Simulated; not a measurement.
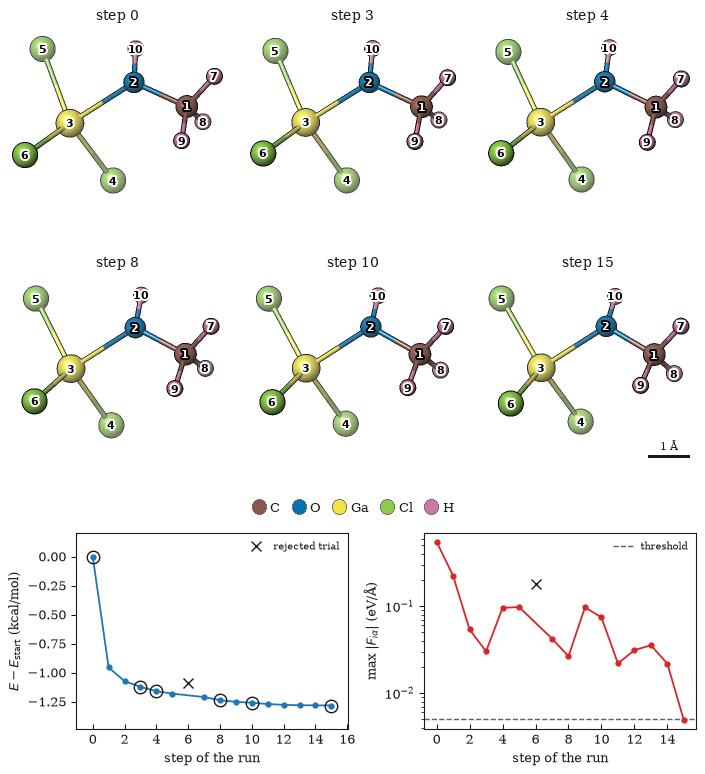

Frames of a relaxation of CH₄Cl₃GaO, marked on the history of the run. A ball-and-stick model, seen at a tilt.

The start comes from PBE-D4/def2-SVP.

All numbers below come from an electronic-structure code, RKS PBE0-D4/def2-TZVP. Settings: force threshold 0.005 eV/Å; at most 150 steps.

Q: What happens along the run?

A: The atom that moves furthest after the best rigid fit is Cl6 (0.40 Å). By element the largest moves are Cl 0.40 Å, H 0.34 Å, O 0.21 Å, C 0.10 Å, Ga 0.08 Å. Near-neighbour distances that change, for instance: Ga3–Cl5 2.184 → 2.147 Å, O2–Ga3 2.075 → 2.042 Å, Ga3–Cl4 2.173 → 2.151 Å, O2–H10 0.982 → 0.964 Å. Among the angles between lasting bonds that change: Ga3–O2–H10 102.6° → 110.4°, O2–Ga3–Cl5 91.1° → 95.8°, O2–Ga3–Cl6 103.7° → 100.7°. Among other motions, groups turn about O2–Ga3 by about 20°. Over 14 accepted moves (15 points after the start) the energy falls by 1.28 kcal/mol. The largest force component goes from 0.55 to 0.0049 eV/Å. The line search rejected the trial step at point 6 of the run, counted from 0. From step 0 to 3: Cl6 moves most (0.09 Å), energy −1.12 kcal/mol. From step 3 to 4: Cl6 moves most (0.09 Å), energy −0.04 kcal/mol. From step 4 to 8: H10 moves most (0.10 Å), energy −0.08 kcal/mol. From step 8 to 10: H10 moves most (0.09 Å), energy −0.02 kcal/mol. From step 10 to 15: H9 moves most (0.11 Å), energy −0.02 kcal/mol.

Timing: the PBE0-D4/def2-TZVP relaxation behind this (10 atoms in its input) took 2 min of wall time on 4 threads of Arm Neoverse V1. Command: `dft run in.yaml --threads 4 --pin off --events-out ev --progress --plain --max-ram 11315MiB`. The host was shared with other jobs. The program was a development build.
